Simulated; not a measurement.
# KBr: zone-centre modes as displacements

KBr, hexagonal, space group P6₃/mmc (No. 194). The arrows show how the atoms move in two of the vibrations at the zone centre; half a period later all arrows turn round. Modes computed with LDA by linear response (a plane-wave cutoff of 420 eV and 6 × 6 × 4 k-points), at the computed lattice constants.

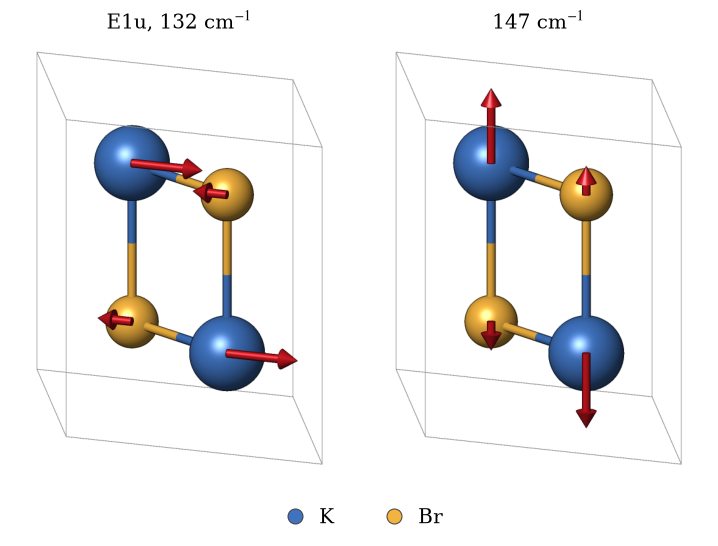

- The E1u mode at 132 cm⁻¹ is twofold, so the motion can also point elsewhere; in it K has 67 % of the kinetic energy. It absorbs infrared light.
- The mode at 147 cm⁻¹: K has 76 % of the kinetic energy.
- The electric field that a polar vibration sets up near the zone centre splits off a longitudinal mode at a higher frequency, which isn't drawn here.

This is a hypothetical crystal: its structure was drawn up for calculations, not measured.

The run (DFPT phonons and Raman tensors, LDA, KBr, 4 atoms, k-mesh 6×6×4, cutoff 420 eV) took 67 s on 4 threads of Intel Xeon Platinum 8488C (Sapphire Rapids), shared host.
